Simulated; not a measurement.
ZrS2Cl (slab)

```xyz
4
Lattice="3.5417 0.0000 0.0000 -1.7709 3.0672 0.0000 0.0000 0.0000 20.5514" Properties=species:S:1:pos:R:3 pbc="T T T"
Zr    0.0000    0.0000    5.5758
S     0.0000    2.0448    7.1515
S     0.0000    2.0448    3.9999
Cl    0.8854    0.5112    9.9514
```

A point of a scan over the structure, not its minimum; PAW files of the earlier set (soft_1); spin-polarised.

These are results of DFT PBE+D3(BJ), scalar-relativistic, plane waves, PAW, not measurements.

In a PAW calculation such maps are meaningful between the atoms, not at the nuclei.

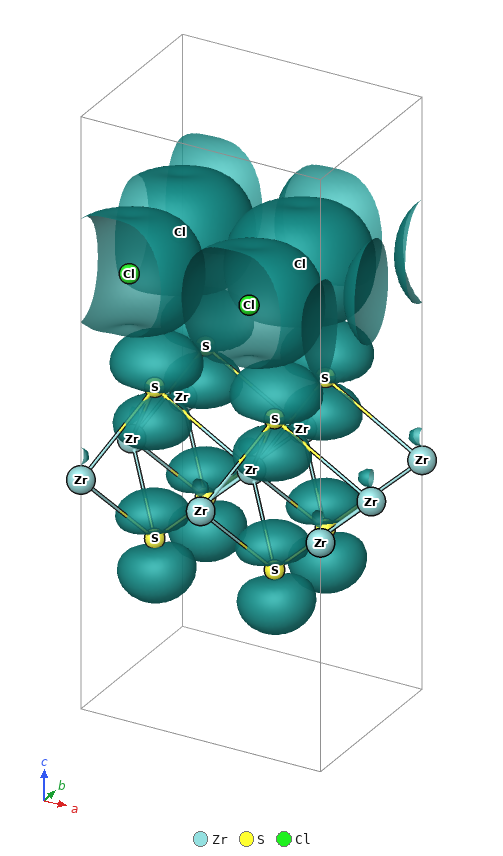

Figure 1. Isosurface of the magnetisation density (up minus down) at +0.006 e/Å³ (teal), seen slightly off an axis. Sticks mark near contacts.

Question: Where is the spin, and how is it ordered?

Answer: The spin density sits on Cl: +0.8 μB in one cell of 4 atoms, with smaller moments on S (up to +0.06 μB): a single local moment. The cell of the calculation (4 atoms) carries 1.0 μB of net spin moment.

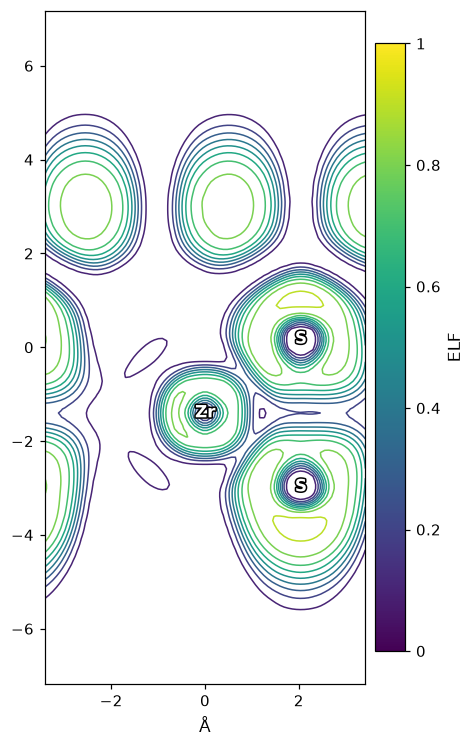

Figure 2. ELF on the (110) plane of the calculation cell, a cut from vacuum to vacuum.

Question: Read the bonding off the picture.

Answer:
- The section cuts through Zr and S sites.
- Atoms just off the plane (Cl, 0.9 Å away) can leave unmarked features too.
- Zr–S (2.58 Å): the ELF peaks at about 0.85 in the valence shell of S, 0.8 Å from its nucleus, and is about 0.45 at the midpoint.
- The features right at Zr lie inside the PAW spheres, where the map follows smoothed inner orbitals and isn't to be read closely.

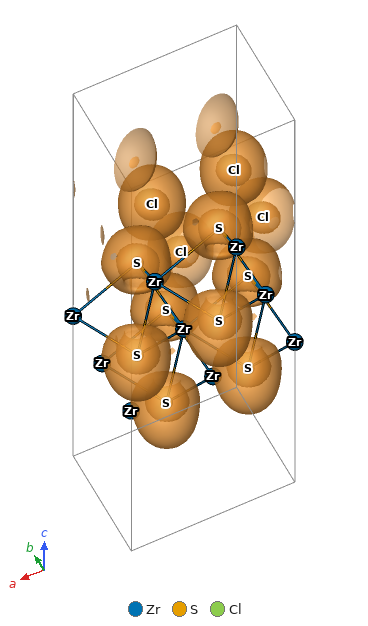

Figure 3. Isosurface of the electron localisation function at 0.8 (orange), seen at an oblique angle. Core shells and regions of very low density are left out. Sticks mark near contacts.

Question: Where are the electrons localised?

Answer: The ELF exceeds this value in one region wrapped around Cl (its valence shell) and two regions wrapped around S (the valence shell of each), counted in one cell of 4 atoms. Counts are for one cell; the picture repeats the cell along the surface. Along the contacts the grid gives the following. S–Cl (3.31 Å): the ELF is about 0.05 at the midpoint; no localised pair shows between them.

Question: Metal or insulator at this level of theory?

Answer: It is metallic or semimetallic at this level of theory: no gap opens.

Time and hardware: a run of the PBE+D3(BJ) single point behind this (4 atoms in its input) took 26 s of wall time on one thread of Intel Xeon Platinum 8488C (Sapphire Rapids), with a peak memory of 0.56 GiB. The command was `dft run input.yaml --threads 1 --pin off --max-ram 3072MiB --backend cpu --events-out ev --progress --plain --runs-dir out`. The host was shared, and the program was a development build.
